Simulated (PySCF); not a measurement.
## NMR shielding calculation, with input and output: C₄H₉BO₂S

- system: C₄H₉BO₂S, SMILES CSB1OCCCO1
- method: GIAO LC-wPBE/pcSseg-1 NMR shielding, non-relativistic, IEF-PCM tetrahydrofuran (PySCF 2.14.0)

The geometry comes from this level: GFN2-xTB. It belongs to a series of runs on one base structure; here: solvent tetrahydrofuran; LC-wPBE/pcSseg-1; level_shift 0.3. Figures and captions count atoms from 1; the log counts them from 0 in places.

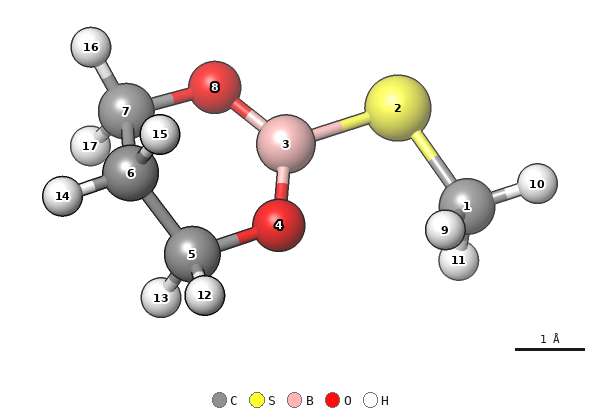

**Figure 1.** The structure (ball-and-stick view, seen at a tilt; atoms are numbered from 1 in the order of the input). Bond lengths as drawn: B–O 1.35 to 1.36 Å, B–S 1.81 Å, C–C 1.53 Å, C–H 1.08 to 1.10 Å, C–O 1.42 Å and C–S 1.83 Å.

**Key numbers**

| quantity | value |
| --- | --- |
| outcome | converged |
| total energy | −731.093101 hartree |
| HOMO | −9.58 eV |
| LUMO | 3.36 eV |
| dipole moment | 5.16 D |
| isotropic shielding, C | 125.7 to 178.8 ppm |
| isotropic shielding, S | 657.7 ppm |
| isotropic shielding, B | 72.2 ppm |
| isotropic shielding, O | 232.9 to 237.2 ppm |
| isotropic shielding, H | 27.3 to 30.0 ppm |
| hardware | 1 CPU thread, shared host |
| wall time | 31 s |
| peak memory | 1.1 GiB |

**Remarks**

Settings chosen away from the usual ones: solvent tetrahydrofuran; LC-wPBE/pcSseg-1; level_shift 0.3.

**Input file**
```
{"job": {"kind": "nmr", "xc": "LC-wPBE", "basis": "pcSseg-1", "solvent": "tetrahydrofuran", "pop": false, "scf": {"level_shift": 0.3}}, "charge": 0, "multiplicity": 1}
C      3.126738    -0.666267     0.071635
S      2.413833     0.887275     0.725301
B      0.649992     0.600888     0.442922
O      0.270649    -0.599959    -0.073112
C     -1.105297    -0.862040    -0.276398
C     -1.972277    -0.079242     0.707556
C     -1.601339     1.400148     0.618494
O     -0.208381     1.593179     0.780591
H      2.508479    -1.501047     0.379733
H      4.125239    -0.751605     0.484563
H      3.170831    -0.609324    -1.011075
H     -1.240981    -1.941063    -0.152664
H     -1.359308    -0.589690    -1.308753
H     -3.027858    -0.222445     0.481365
H     -1.768716    -0.434715     1.719790
H     -2.093080     1.978891     1.406230
H     -1.895523     1.809047    -0.356626
```

The first line tells a small driver script what to run in PySCF; the rest is the geometry in Å.

Launch command:
```bash
OMP_NUM_THREADS=1 python <driver script> task.json out
```

**What the program printed**
```
final grid: 138552 points
cycle   1  E = -730.8620457831  dE =  1.664e+00  |g| = 9.951e-01  |ddm| = 3.471e+00
cycle   2  E = -731.0300169203  dE = -1.680e-01  |g| = 6.258e-01  |ddm| = 8.165e-01
cycle   3  E = -731.0885862387  dE = -5.857e-02  |g| = 1.185e-01  |ddm| = 2.654e-01
cycle   4  E = -731.0924366969  dE = -3.850e-03  |g| = 3.664e-02  |ddm| = 1.162e-01
cycle   5  E = -731.0929929316  dE = -5.562e-04  |g| = 1.128e-02  |ddm| = 5.391e-02
cycle   6  E = -731.0930795714  dE = -8.664e-05  |g| = 4.442e-03  |ddm| = 2.569e-02
cycle   7  E = -731.0930963364  dE = -1.677e-05  |g| = 1.896e-03  |ddm| = 1.273e-02
cycle   8  E = -731.0930997244  dE = -3.388e-06  |g| = 7.533e-04  |ddm| = 6.169e-03
cycle   9  E = -731.0931002807  dE = -5.562e-07  |g| = 3.345e-04  |ddm| = 2.501e-03
cycle  10  E = -731.0931006334  dE = -3.528e-07  |g| = 1.346e-04  |ddm| = 1.032e-03
cycle  11  E = -731.0931006515  dE = -1.810e-08  |g| = 5.635e-05  |ddm| = 4.546e-04
cycle  12  E = -731.0931006549  dE = -3.377e-09  |g| = 2.248e-05  |ddm| = 1.986e-04
cycle  13  E = -731.0931006555  dE = -5.693e-10  |g| = 9.553e-06  |ddm| = 8.095e-05
level shift removed, Fock matrix diagonalised once more
converged SCF energy = -731.0931006555

GIAO shielding tensors (ppm)
atom      isotropic    diamagn.    paramagn.     s11        s22        s33       span
  0 C      178.761     250.993     -72.231    167.812    175.968    192.504     24.692
  1 S      657.745    1059.873    -402.128    574.005    600.249    798.982    224.977
  2 B       72.167     197.440    -125.273     55.575     69.657     91.270     35.696
  3 O      232.886     397.861    -164.975    130.404    218.164    350.090    219.686
  4 C      125.693     242.363    -116.670    104.178    109.930    162.971     58.793
  5 C      161.366     252.667     -91.301    153.932    160.711    169.456     15.525
  6 C      125.756     242.716    -116.960    104.422    110.275    162.571     58.149
  7 O      237.228     395.132    -157.905    125.430    237.634    348.619    223.189
  8 H       29.590      31.608      -2.017     23.486     29.551     35.733     12.247
  9 H       30.049      28.335       1.714     24.086     27.178     38.884     14.798
 10 H       29.697      30.591      -0.894     24.241     27.165     37.685     13.444
 11 H       27.328      29.177      -1.848     22.272     26.873     32.840     10.569
 12 H       27.405      30.113      -2.708     22.620     26.172     33.425     10.805
 13 H       29.958      28.945       1.013     25.885     26.632     37.356     11.472
 14 H       29.652      30.762      -1.110     26.218     27.437     35.302      9.084
 15 H       27.338      27.557      -0.219     22.376     26.451     33.188     10.811
 16 H       27.404      29.099      -1.695     22.751     25.978     33.483     10.732
```

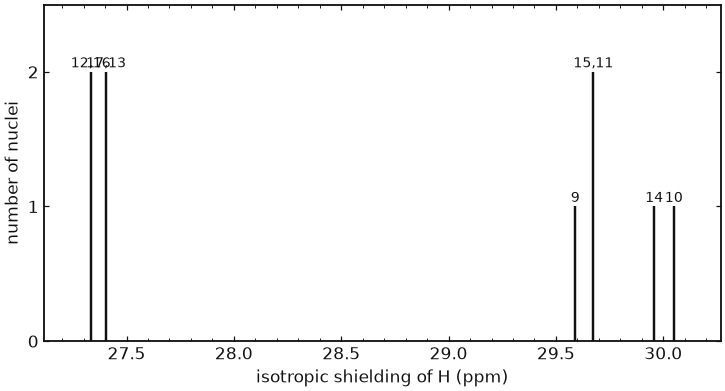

**Figure 2.** Isotropic shieldings of the hydrogen nuclei in this fixed geometry, labelled by atom number; shielding grows to the right, so chemical shift grows to the left. The least shielded is H12 (27.3 ppm), the most shielded H10 (30.0 ppm).

Hardware: one thread of Arm Neoverse V2. The machine was shared with other jobs.
